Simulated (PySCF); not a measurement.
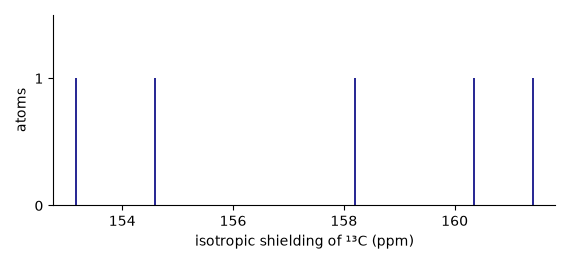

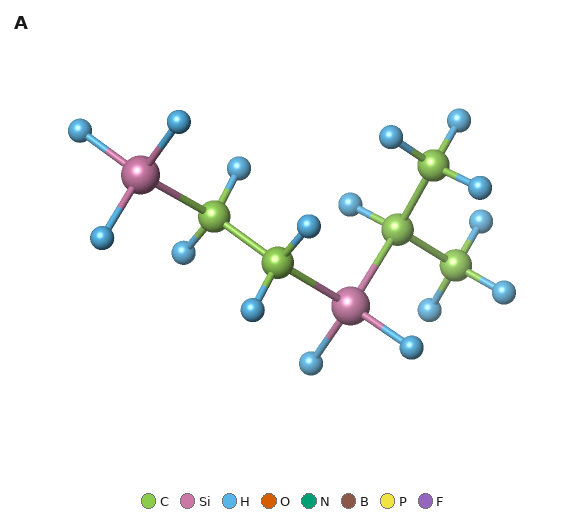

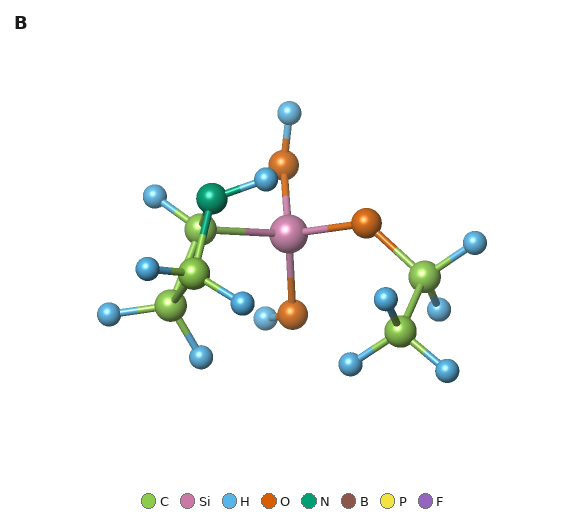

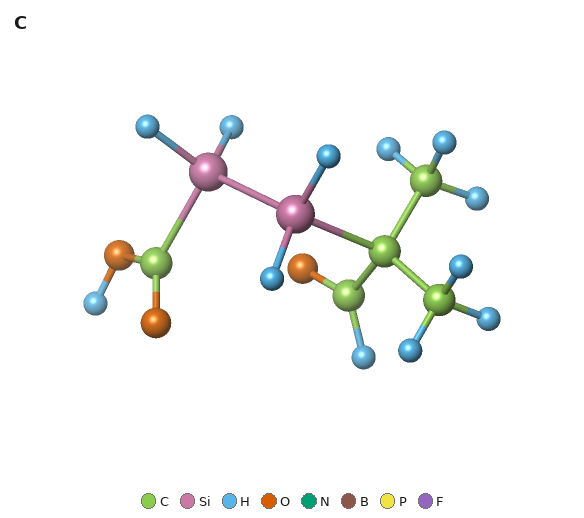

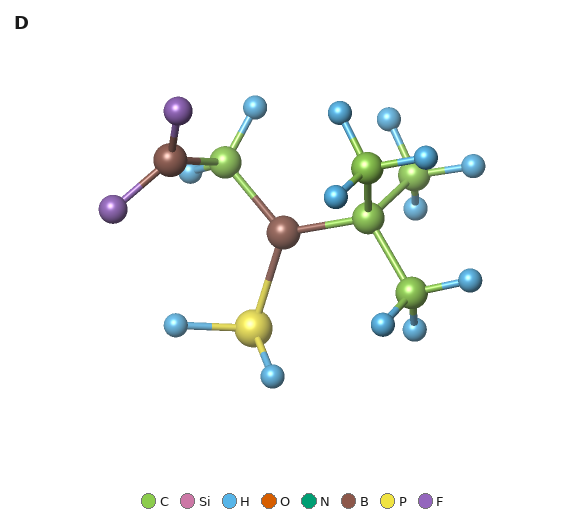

The sticks are computed shieldings of one of the molecules, for one fixed geometry (GFN2-xTB) with near-equal lines merged to their mean. Low shielding means a high chemical shift. Method: GIAO PBE0/pcSseg-1 NMR shielding, non-relativistic, gas phase (PySCF 2.14.0).

**Match the spectrum to a structure.**

D, `CC(C)(C)B(P)CB(F)F`. Its 5 C atoms give lines at 153.2, 154.6, 158.2, 160.3, 161.4 ppm.

The geometry is semi-empirical. Around B, P, Si such bond lengths and angles can be off by a tenth of an ångström or more and by several degrees, and values that hang on the shape move with them.

Time and hardware: 4 timed runs behind this (PBE0/pcSseg-1 NMR shielding; inputs of 22 to 23 atoms) took 66 s to 3.2 min of wall time each, on one thread of Intel Xeon at 2.5 GHz or Intel Xeon at 2.7 GHz. The hosts were shared with other jobs, which can slow a run.
